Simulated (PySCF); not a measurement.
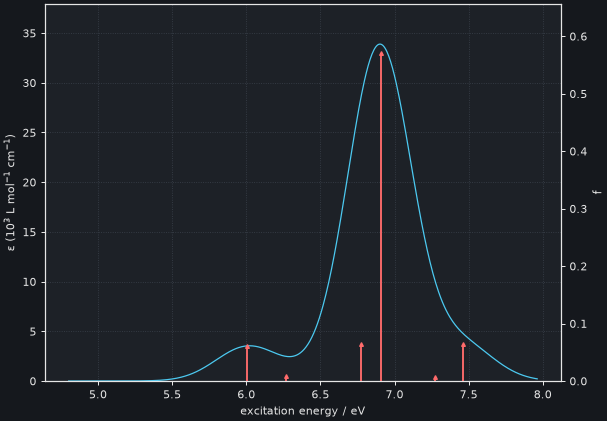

Computed absorption of C₂H₆SSi, SMILES C=C[SiH2]S. Vertical TDDFT excitations, CAM-B3LYP/def2-SVPD (IEF-PCM tetrahydrofuran) in PySCF 2.14.0, at a PBE0-D3(BJ)/def2-SVP geometry (no frequency check). The lowest 6 singlet states are shown; each is broadened by a Gaussian of 1/e half-width 0.30 eV. Sticks give oscillator strengths (right axis).

> Which of the computed transitions is the brightest, and what character does the calculation give it?

S4 at 6.91 eV (179 nm), f = 0.571, mainly HOMO−1 → LUMO (80 %).

> List the transitions behind the spectrum.

```tsv
state	E (eV)	λ (nm)	f	main character
S1	6.00	207	0.061	HOMO → LUMO (85 %)
S2	6.27	198	0.009	HOMO → LUMO+1 (70 %)
S3	6.78	183	0.064	HOMO−2 → LUMO (44 %)
S4	6.91	179	0.571	HOMO−1 → LUMO (80 %)
S5	7.27	170	0.007	HOMO → LUMO+2 (50 %)
S6	7.46	166	0.064	HOMO → LUMO+3 (27 %)
```

Caveats: one conformer of a flexible molecule; core orbitals are frozen in the response.

Time and hardware: the TDDFT CAM-B3LYP/def2-SVPD run behind this (10 atoms in its input) took 10 s of wall time on one thread of AMD EPYC 7R43, with a peak memory of 0.65 GiB. The host was shared, so the time is rough.
